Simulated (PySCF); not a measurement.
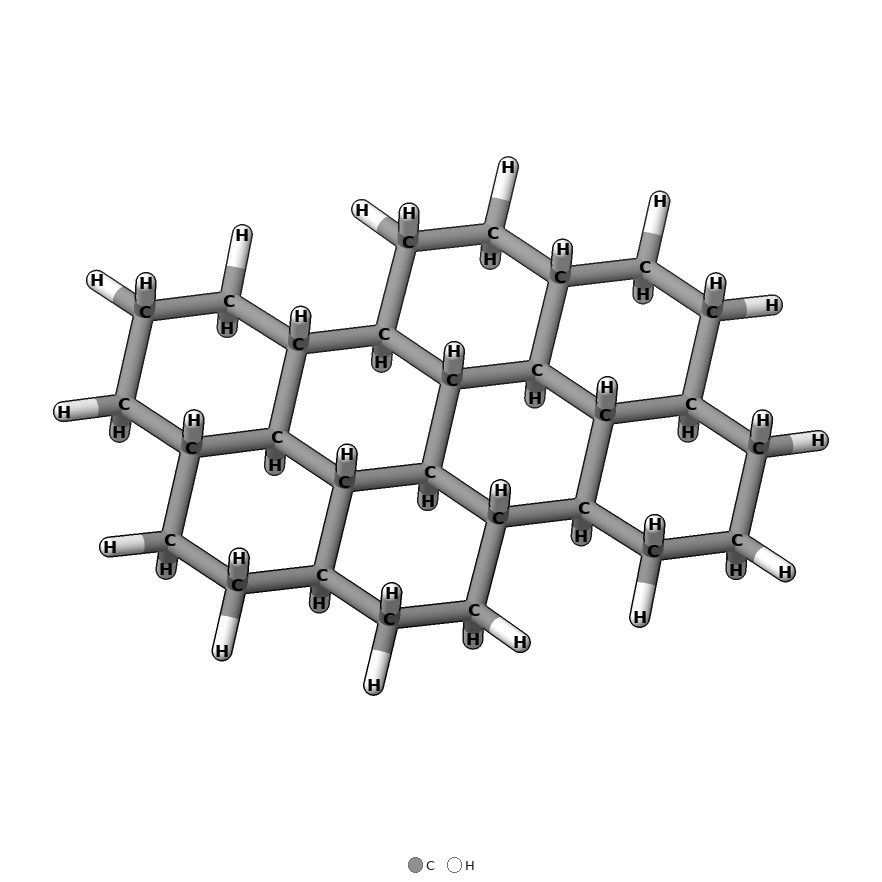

The computed structure is the end point of a GFN2-xTB optimisation. No frequency run is at hand to confirm it as a minimum. Method: PBE0/def2-SVP, gas phase (PySCF 2.14.0). Excitations: vertical, Tamm–Dancoff approximation.

What does the calculation give?

The species is C28H42.
- dipole moment: 0.00 D
- HOMO energy (Kohn–Sham orbital): −6.88 eV
- LUMO energy (Kohn–Sham orbital): 1.19 eV
- HOMO–LUMO gap: 8.06 eV
- mean static polarisability: 276.2 bohr³
- lowest vertical singlet excitation: 7.08 eV
- its oscillator strength: 0.018

Run time: the PySCF run behind this (70 atoms in its input) took 3.5 min on 2 threads of Arm Neoverse V2, with a peak memory of 1.8 GiB. The host was shared with other jobs.
